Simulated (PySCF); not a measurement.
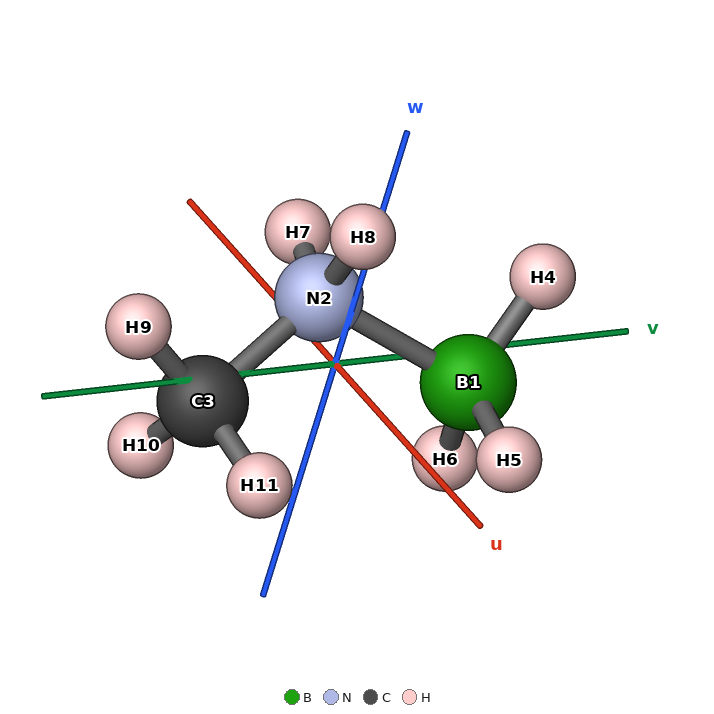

The lines u, v and w are the principal axes of the static dipole polarisability. Geometry: a frame of a GFN2-xTB molecular-dynamics simulation, not a minimum. Computed with PBE0/def2-SVPD (PySCF 2.14.0).

**Along which axis is the molecule most polarisable, and along which least?**

Most along v, least along u.

**Give the three principal values.**

u 40.8, v 48.1, w 43.1 bohr³; mean 44.0, anisotropy 6.4 bohr³.

Timing: the TDDFT PBE0/def2-SVPD run behind this (11 atoms in its input) took 3.9 s of wall time on one thread of Arm Neoverse V2, with a peak memory of 0.54 GiB. The host was shared, so the time is rough.
